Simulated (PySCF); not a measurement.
CH3NO3Si: geometry relaxation

CH3NO3Si, SMILES N#C[Si](O)(O)O, computed with PBE0-D3(BJ)/def2-SVP geometry optimisation, gas phase (PySCF 2.14.0).

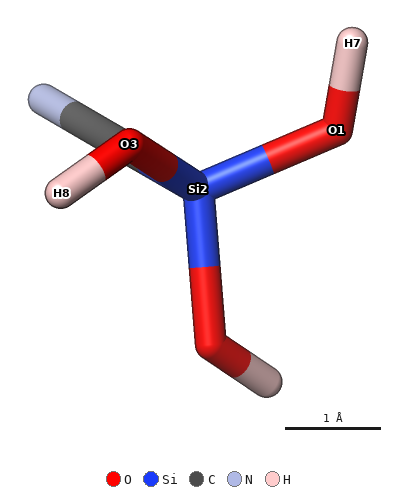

The input geometry (stick view, seen at an oblique angle; atoms are numbered from 1 in the order of the input).

### Input file
```
{"job": {"xc": "PBE0", "basis": "def2-SVP", "d3": "d3bj", "grid": 2, "kind": "geom", "shake": 0.01}, "charge": 0, "multiplicity": 1}
O      0.089319     1.230547    -1.122526
Si     0.126301     0.128593     0.032995
O     -0.186788     0.805279     1.465594
O      1.621993    -0.566467     0.041940
C     -1.175805    -1.180885    -0.318528
N     -1.971836    -1.966044    -0.517848
H     -0.591225     1.931056    -1.113895
H      0.101917     0.371670     2.274213
H      2.030373    -0.776897    -0.750494
```

The first line tells a small driver script what to run in PySCF; the rest is the geometry in Å.

Hardware: 1 CPU thread, shared host.

Run as:
```bash
OMP_NUM_THREADS=1 python <driver script> task.json out
```

### The program's output
```
step   0  E = -609.15486023  max force = 0.049719
step   1  E = -609.16056122  max force = 0.006398
step   2  E = -609.16069452  max force = 0.001705
step   3  E = -609.16073404  max force = 0.001341
step   4  E = -609.16084870  max force = 0.004650
step   5  E = -609.16095270  max force = 0.006821
step   6  E = -609.16104103  max force = 0.005218
step   7  E = -609.16110021  max force = 0.000967
step   8  E = -609.16110968  max force = 0.000467
step   9  E = -609.16111235  max force = 0.000607
step  10  E = -609.16111521  max force = 0.000363
optimisation converged
```

### Trajectory as extended XYZ (Å, eV, eV/Å), 11 frames, from step=0 to step=10
```
9
Properties=species:S:1:pos:R:3:forces:R:3 step=0 energy=-16575.94805
O     0.0893    1.2306   -1.1225   -0.7916   1.6060  -1.0790
Si    0.1263    0.1286    0.0330    0.6153  -1.4298   0.2389
O    -0.1868    0.8053    1.4656   -0.1270   0.1608   0.7349
O     1.6220   -0.5665    0.0419   -1.7427   0.6770   2.5566
C    -1.1758   -1.1809   -0.3185    2.5440   2.4689   0.6809
N    -1.9718   -1.9660   -0.5179   -2.2562  -2.2293  -0.5798
H    -0.5912    1.9311   -1.1139    0.5573  -0.5974  -0.0541
H     0.1019    0.3717    2.2742   -0.0557   0.0216  -0.0243
H     2.0304   -0.7769   -0.7505    1.2568  -0.6778  -2.4741
9
Properties=species:S:1:pos:R:3:forces:R:3 step=1 energy=-16576.10318
O     0.0811    1.2655   -1.1893    0.3194  -0.2314   0.0333
Si    0.1754    0.1535    0.0057   -0.3290   0.0741   0.1138
O    -0.1383    0.8305    1.4619    0.0404   0.0672  -0.0732
O     1.6262   -0.5836    0.0230    0.2532  -0.0400  -0.0557
C    -1.1282   -1.1383   -0.3083   -0.0216  -0.0195  -0.0361
N    -1.9416   -1.9404   -0.5073    0.0134   0.0107   0.0098
H    -0.6266    1.9068   -1.1845   -0.2672   0.2044   0.0018
H     0.1288    0.3747    2.2643   -0.0050  -0.0378   0.0060
H     2.0462   -0.8235   -0.8077   -0.0036  -0.0276   0.0001
9
Properties=species:S:1:pos:R:3:forces:R:3 step=2 energy=-16576.10681
O     0.0840    1.2628   -1.1854    0.0161   0.0489  -0.0070
Si    0.1730    0.1524    0.0102   -0.0877  -0.0210   0.0214
O    -0.1342    0.8374    1.4627    0.0420   0.0225  -0.0185
O     1.6328   -0.5808    0.0179    0.0548   0.0204  -0.0004
C    -1.1308   -1.1396   -0.3069    0.0122   0.0038   0.0010
N    -1.9438   -1.9416   -0.5070    0.0014   0.0011   0.0031
H    -0.6324    1.9044   -1.1841    0.0016  -0.0384  -0.0017
H     0.1285    0.3775    2.2647   -0.0155  -0.0216   0.0055
H     2.0460   -0.8273   -0.8143   -0.0249  -0.0157  -0.0034
9
Properties=species:S:1:pos:R:3:forces:R:3 step=3 energy=-16576.10788
O     0.0852    1.2642   -1.1846   -0.0262   0.0690  -0.0017
Si    0.1731    0.1545    0.0119    0.0117  -0.0362  -0.0122
O    -0.1273    0.8418    1.4641    0.0353   0.0098   0.0080
O     1.6360   -0.5765    0.0140   -0.0035   0.0345   0.0153
C    -1.1295   -1.1383   -0.3033    0.0053   0.0038   0.0082
N    -1.9418   -1.9412   -0.5022   -0.0020  -0.0027   0.0013
H    -0.6384    1.8984   -1.1867    0.0216  -0.0500  -0.0086
H     0.1273    0.3747    2.2649   -0.0211  -0.0110  -0.0010
H     2.0385   -0.8323   -0.8205   -0.0212  -0.0173  -0.0093
9
Properties=species:S:1:pos:R:3:forces:R:3 step=4 energy=-16576.11100
O     0.0856    1.2754   -1.1819   -0.1149   0.0728   0.0370
Si    0.1801    0.1661    0.0161    0.2391  -0.0396  -0.0965
O    -0.0931    0.8578    1.4700    0.0114  -0.0206   0.0645
O     1.6506   -0.5587   -0.0047   -0.1360   0.0639   0.0310
C    -1.1202   -1.1299   -0.2852   -0.0181  -0.0014   0.0190
N    -1.9313   -1.9360   -0.4759   -0.0089  -0.0104  -0.0016
H    -0.6710    1.8713   -1.1999    0.0584  -0.0565  -0.0251
H     0.1187    0.3598    2.2654   -0.0301   0.0168  -0.0121
H     2.0036   -0.8605   -0.8462   -0.0008  -0.0251  -0.0162
9
Properties=species:S:1:pos:R:3:forces:R:3 step=5 energy=-16576.11383
O     0.0791    1.2950   -1.1762   -0.1529   0.0373   0.0683
Si    0.1954    0.1825    0.0184    0.3508  -0.0174  -0.1420
O    -0.0448    0.8733    1.4777   -0.0143  -0.0434   0.0863
O     1.6703   -0.5365   -0.0358   -0.2113   0.0699   0.0223
C    -1.1059   -1.1169   -0.2609   -0.0288  -0.0064   0.0223
N    -1.9169   -1.9260   -0.4387   -0.0115  -0.0128  -0.0022
H    -0.7178    1.8351   -1.2159    0.0719  -0.0379  -0.0298
H     0.1041    0.3409    2.2656   -0.0241   0.0356  -0.0160
H     1.9596   -0.9023   -0.8766    0.0203  -0.0250  -0.0091
9
Properties=species:S:1:pos:R:3:forces:R:3 step=6 energy=-16576.11624
O     0.0664    1.3151   -1.1688   -0.1045  -0.0103   0.0656
Si    0.2124    0.1967    0.0169    0.2683   0.0096  -0.1093
O    -0.0034    0.8803    1.4838   -0.0240  -0.0385   0.0580
O     1.6855   -0.5194   -0.0682   -0.1758   0.0446  -0.0018
C    -1.0927   -1.1054   -0.2408   -0.0224  -0.0095   0.0143
N    -1.9048   -1.9162   -0.4054   -0.0084  -0.0084  -0.0001
H    -0.7592    1.8071   -1.2256    0.0451  -0.0064  -0.0196
H     0.0910    0.3261    2.2648   -0.0073   0.0305  -0.0116
H     1.9278   -0.9391   -0.8991    0.0289  -0.0115   0.0045
9
Properties=species:S:1:pos:R:3:forces:R:3 step=7 energy=-16576.11785
O     0.0553    1.3232   -1.1649   -0.0063  -0.0288   0.0334
Si    0.2208    0.2009    0.0128    0.0497   0.0170  -0.0190
O     0.0074    0.8771    1.4847   -0.0034  -0.0097   0.0015
O     1.6882   -0.5158   -0.0817   -0.0474   0.0087  -0.0269
C    -1.0880   -1.1024   -0.2346   -0.0049  -0.0072  -0.0004
N    -1.9017   -1.9131   -0.3926   -0.0022  -0.0005   0.0032
H    -0.7749    1.8046   -1.2242   -0.0044   0.0136  -0.0052
H     0.0888    0.3203    2.2646    0.0020   0.0053  -0.0004
H     1.9271   -0.9497   -0.9064    0.0168   0.0017   0.0139
9
Properties=species:S:1:pos:R:3:forces:R:3 step=8 energy=-16576.11810
O     0.0508    1.3234   -1.1636    0.0103  -0.0136   0.0080
Si    0.2207    0.1998    0.0109   -0.0240   0.0071   0.0110
O     0.0060    0.8736    1.4841    0.0052   0.0002  -0.0094
O     1.6865   -0.5161   -0.0846    0.0036  -0.0023  -0.0215
C    -1.0890   -1.1041   -0.2347    0.0042  -0.0022  -0.0038
N    -1.9034   -1.9146   -0.3910    0.0003   0.0019   0.0038
H    -0.7761    1.8106   -1.2198   -0.0083   0.0089   0.0013
H     0.0933    0.3191    2.2647    0.0026  -0.0032   0.0022
H     1.9343   -0.9463   -0.9084    0.0061   0.0032   0.0084
9
Properties=species:S:1:pos:R:3:forces:R:3 step=9 energy=-16576.11818
O     0.0461    1.3247   -1.1618    0.0065  -0.0019  -0.0063
Si    0.2203    0.1996    0.0100   -0.0312  -0.0002   0.0153
O     0.0090    0.8713    1.4845    0.0044   0.0020  -0.0062
O     1.6862   -0.5143   -0.0905    0.0150  -0.0042  -0.0090
C    -1.0892   -1.1054   -0.2331    0.0063   0.0001  -0.0034
N    -1.9038   -1.9160   -0.3870    0.0003   0.0013   0.0031
H    -0.7801    1.8134   -1.2157   -0.0040   0.0038   0.0048
H     0.0980    0.3164    2.2646    0.0030  -0.0042   0.0010
H     1.9364   -0.9444   -0.9134   -0.0002   0.0033   0.0007
9
Properties=species:S:1:pos:R:3:forces:R:3 step=10 energy=-16576.11825
O     0.0371    1.3269   -1.1585   -0.0033   0.0107  -0.0187
Si    0.2187    0.1990    0.0087   -0.0154  -0.0082   0.0079
O     0.0149    0.8667    1.4859    0.0002   0.0037   0.0022
O     1.6858   -0.5106   -0.1020    0.0172  -0.0028   0.0114
C    -1.0891   -1.1081   -0.2299    0.0038   0.0011  -0.0015
N    -1.9037   -1.9195   -0.3796    0.0005  -0.0002   0.0017
H    -0.7877    1.8188   -1.2063    0.0020  -0.0025   0.0080
H     0.1089    0.3105    2.2644    0.0029  -0.0043   0.0000
H     1.9380   -0.9385   -0.9250   -0.0079   0.0024  -0.0110
```

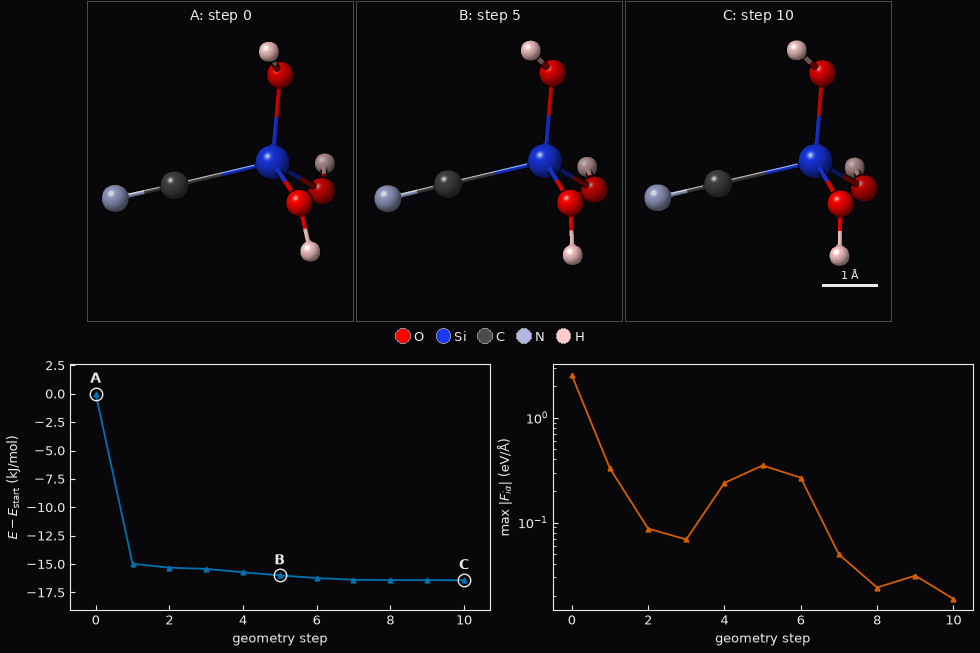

Frames of the relaxation (ball-and-stick view, seen at a tilt) above the curves, on which the letters mark them (steps are counted from 0).

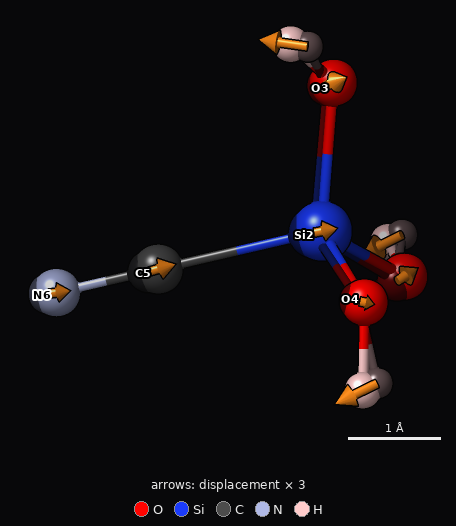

Start (faint) and end (solid) with the displacements as orange arrows, magnified 3 times (ball-and-stick view, seen at a tilt). The two geometries are laid on each other by the best rigid fit. Over 10 geometry steps the energy falls by 16.4 kJ/mol. The largest force component goes from 2.6 to 0.019 eV/Å. The atom that moves furthest after the best rigid fit is H8 (0.19 Å). Largest moves by element: H 0.19 Å, C 0.11 Å, O 0.11 Å, Si 0.10 Å, N 0.09 Å. Among the contacts that change: O4–H9 0.916 → 0.961 Å, O1–Si2 1.597 → 1.633 Å, C5–N6 1.136 → 1.159 Å, Si2–O3 1.615 → 1.634 Å. Among the angles that change: O1–Si2–O4 108.4° → 110.6°. (Atoms are counted from 1 in the order of the input.)

### Results in brief

```tsv
quantity	value
outcome	converged
total energy	−609.161115 hartree
dipole moment	1.65 D
point group	C3
wall time	55 s
peak memory	0.53 GiB
```

Hardware: one thread of Arm Neoverse V2. The machine was shared with other jobs.
